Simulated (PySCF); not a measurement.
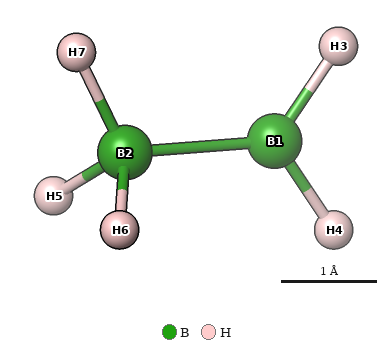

Figure 1. The input geometry (ball-and-stick view, seen at a tilt; atoms are numbered from 1 in the order of the input). Bond lengths as drawn: B–B 1.68 Å and B–H 1.20 to 1.24 Å.

## Single-point calculation, with input and output: B2H5 (charge −1)

- system: B2H5, charge −1, SMILES B[BH3-]
- method: B3LYP/STO-3G, RKS (PySCF 2.14.0)

The geometry comes from this level: GFN2-xTB.

Output:
```
converged SCF energy = -51.9627234944919
total energy: -51.96272349 hartree
```

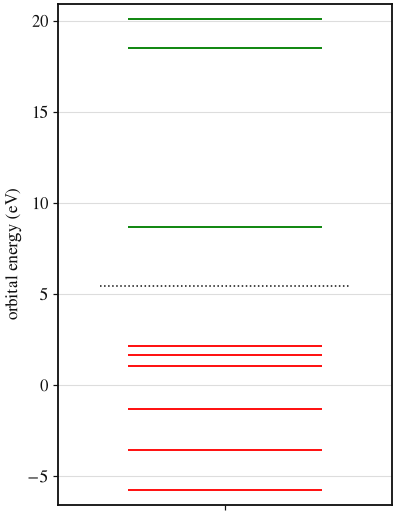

Figure 2. Orbital energies near the frontier; the dotted line parts filled from empty levels, and levels within 0.02 eV of each other stand side by side. Highest filled 2.16 eV, lowest empty 8.68 eV, 6.52 eV apart.

This output came from the following input.

Input (calc.py):
```python
from pyscf import gto, dft

mol = gto.M(
    atom='''
B    0.210010  -0.813600   0.474350
B   -0.119910   0.613520  -0.349380
H    1.262150  -1.128320   0.968990
H   -0.606320  -1.678230   0.657480
H   -0.531530   0.371570  -1.495060
H   -1.042200   1.230100   0.207460
H    0.827810   1.404960  -0.463840
''',
    verbose=3,
    max_memory=1860,
    basis='sto-3g',
    charge=-1,
)

mf = dft.RKS(mol, xc='b3lyp')
mf.conv_tol = 1e-10
mf.grids.level = 5
mf.kernel()
if not mf.converged:
    mf = mf.newton().run(mf.mo_coeff, mf.mo_occ)

e_final = mf.e_tot
print(f'total energy: {e_final:.8f} hartree')
```

Command:
```bash
OMP_NUM_THREADS=1 python calc.py
```

Results in brief:

```json
{"quantity": "outcome", "value": "converged"}
{"quantity": "total energy", "value": "−51.962723 hartree"}
{"quantity": "basis functions", "value": "15"}
{"quantity": "HOMO", "value": "2.16 eV"}
{"quantity": "LUMO", "value": "8.68 eV"}
{"quantity": "hardware", "value": "1 thread of Intel Xeon @ 2.90GHz (Ice Lake), 16 GiB of memory available, shared host"}
{"quantity": "wall time", "value": "3.3 s"}
{"quantity": "peak memory", "value": "0.19 GiB"}
```

Remarks:

Also noted for this run: dipole of an ion depends on the origin.
